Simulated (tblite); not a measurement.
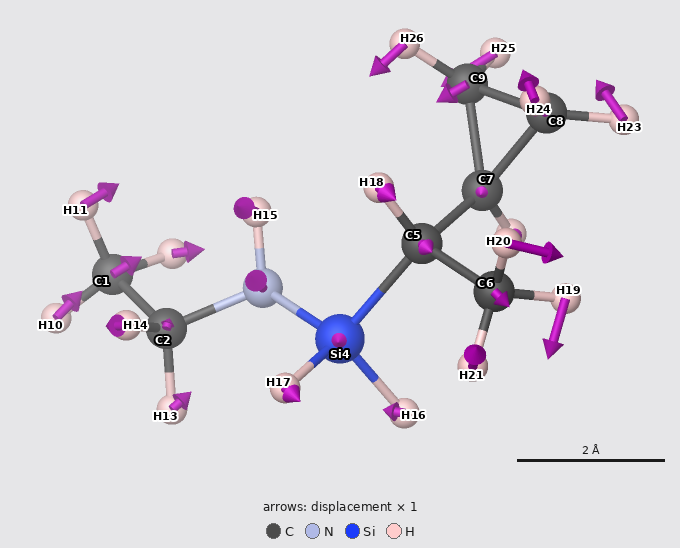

This is a relaxation of C7H17NSi. The starting structure is drawn; purple arrows show the displacements, at their true length. The two geometries are superimposed by the best rigid fit.

Style: ball-and-stick. Shown at a tilt.

Theory: GFN2-xTB geometry optimisation, gas phase (tblite 0.8.0). 

Question: Atoms of which element are displaced furthest, and by how much?

Answer: Hydrogen: up to 0.91 Å, against 0.64 Å for nitrogen.

Question: Describe the change and its energy.

Answer: The energy falls by 1.024 eV in 139 geometry steps. The atom that moves furthest after the best rigid fit is an H atom (0.91 Å). Largest moves by element: H 0.91 Å, N 0.64 Å, C 0.51 Å, Si 0.21 Å. Near-neighbour distances that change, for instance: C–Si 1.843 → 1.904 Å, N–Si 1.763 → 1.710 Å, C–H 1.142 → 1.091 Å, H–N 1.051 → 1.008 Å. Bond angles that change, for instance: Si–N–H 109.1° → 120.0°, C–C–C 110.7° → 120.3°, C–N–Si 114.8° → 123.9°. Among other motions, torsion angles change about C–C by about 40°, C–C by about 25°, C–C by about 20°.

Timing: the GFN2-xTB geometry optimisation behind this (26 atoms in its input) took 1.2 s of wall time on one thread of Intel Xeon 6975P-C, with a peak memory of 0.18 GiB. The host was shared with other jobs.
